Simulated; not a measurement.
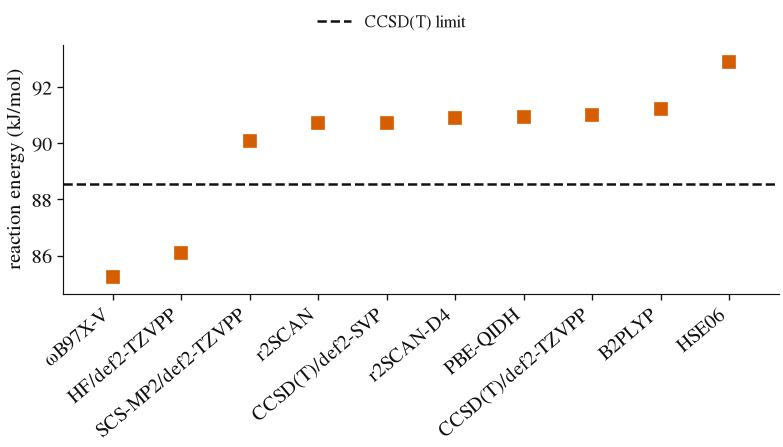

Electronic reaction energy of C₂H₆FInS (C[CH2][In]([F])[SH]) + CH₆BFOSi (CB(F)O[SiH3]) → InSiH₄SOF ([F][In]([SH])[O][SiH3]) + C₃H₈BF (CCB(C)F) (SMILES in brackets) at several levels (functionals in def2-TZVPP unless a basis is named), isolated molecules at PBE0-D4 triple-zeta geometries, minima by their frequencies, no zero-point or thermal terms. The line is frozen-core CCSD(T) at the basis limit (MP2 extrapolated from triple and quadruple zeta, plus CCSD(T) less MP2 in a smaller set). PBE-QIDH and B2PLYP hold a correlation term that converges slowly with the basis, so part of the distance to the limit is basis error. No dispersion term is added to r2SCAN, PBE-QIDH, B2PLYP and HSE06. The distance of SCS-MP2/def2-TZVPP, CCSD(T)/def2-SVP and CCSD(T)/def2-TZVPP to the limit includes basis error. Core potentials past Kr.

What range do the values span, the line included?

Answer. From 85.2 kJ/mol (ωB97X-V) to 92.9 kJ/mol (HSE06).

Which level comes closest to the line (CCSD(T) limit), and which misses most?

Answer. Closest SCS-MP2/def2-TZVPP (90.1 kJ/mol), against 88.5 kJ/mol; farthest HSE06 (92.9 kJ/mol).

Known limits of this run: outer-core shells are correlated without core-valence functions, which makes the correlated values less sure; spin-orbit coupling is left out, and with In it can shift these values; one conformer of each flexible molecule.
